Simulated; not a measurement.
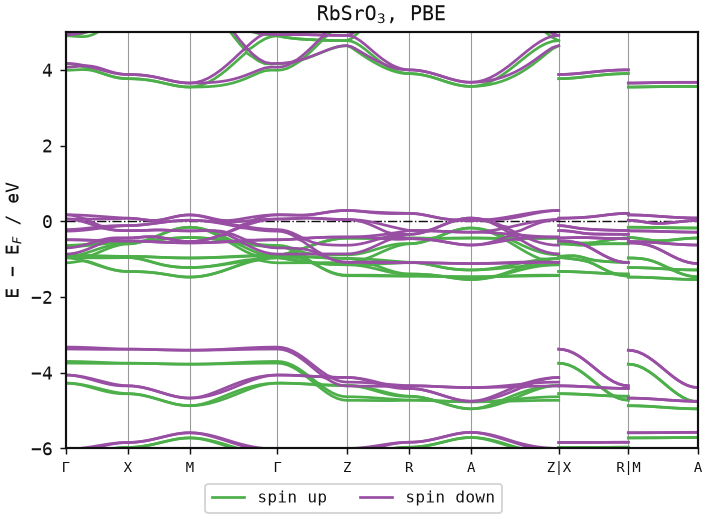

Band structure. Energies are counted from the Fermi level.

This input was run:

```
crystal:
  lattice:
    - [6.0042165386, 0.0, 0.0]
    - [0.0, 6.0042165386, 0.0]
    - [0.0, 0.0, 5.3539745799]
  atoms:
    - { symbol: Rb, position: [0.0, 0.5, 0.5] }
    - { symbol: Rb, position: [0.5, 0.0, 0.5] }
    - { symbol: Sr, position: [0.5, 0.5, 0.0] }
    - { symbol: Sr, position: [0.0, 0.0, 0.0] }
    - { symbol: O, position: [0.915718764, 0.415718764, 0.0], spin: 0.14 }
    - { symbol: O, position: [0.584281236, 0.915718764, 0.0], spin: 0.14 }
    - { symbol: O, position: [0.084281236, 0.584281236, 0.0], spin: 0.14 }
    - { symbol: O, position: [0.415718764, 0.084281236, 0.0], spin: 0.14 }
    - { symbol: O, position: [0.5, 0.5, 0.5], spin: 0.68 }
    - { symbol: O, position: [0.0, 0.0, 0.5], spin: 0.68 }
basis:
  ecutwfc: 420
kpoints:
  mp_grid: { grid: [6, 6, 8] }
  band_path:
    path:
      - [[0.0, 0.0, 0.0], [0.0, 0.5, 0.0], [0.5, 0.5, 0.0], [0.0, 0.0, 0.0], [0.0, 0.0, 0.5], [0.0, 0.5, 0.5], [0.5, 0.5, 0.5], [0.0, 0.0, 0.5]]
      - [[0.0, 0.5, 0.0], [0.0, 0.5, 0.5]]
      - [[0.5, 0.5, 0.0], [0.5, 0.5, 0.5]]
    npoints: 14
hamiltonian:
  xc: pbe
scf:
  occupations: { method: gaussian, width: 0.1 }
  n_extra_bands: 25
output:
  forces: true
  stress: true
  eigenvalues: true
  populations: true
  dos: { projected: true, de: 0.02, nscf_kmesh: { grid: [8, 8, 10] } }
  bader: true
  write_density: true
  write_potential: true
  elf: true
  volumetric_format: npy
magnetization:
  spin_polarized: true
checkpoint:
  read: start.run
  write: ck
  compress: false
  write_wavefunctions: false
  write_every: 100000
```

Launched with:
```bash
dft run input.yaml --threads 1 --pin off --max-ram 2560MiB --backend cpu --events-out ev --progress --plain --runs-dir out
```

Q: Metal or insulator? Look at both spins.

A: A half-metal: spin-down bands cross the Fermi level, while the spin-up bands leave a gap of 3.70 eV along the path around it. The cell's moment is 2.0 μB, a whole number as a half-metal requires.

Q: Which levels at R lie nearest to the Fermi level?

A: At R the nearest levels lie 0.24 eV below and 0.21 eV above the Fermi level.

The structure is an invented one, so it need not be a known or stable phase.

Cost: the run behind this (10 atoms in its input, 3 SCF iterations) took 4.9 min of wall time on one thread of Arm Neoverse V2, with a peak memory of 1.4 GiB. The host was shared, and the program was a development build.
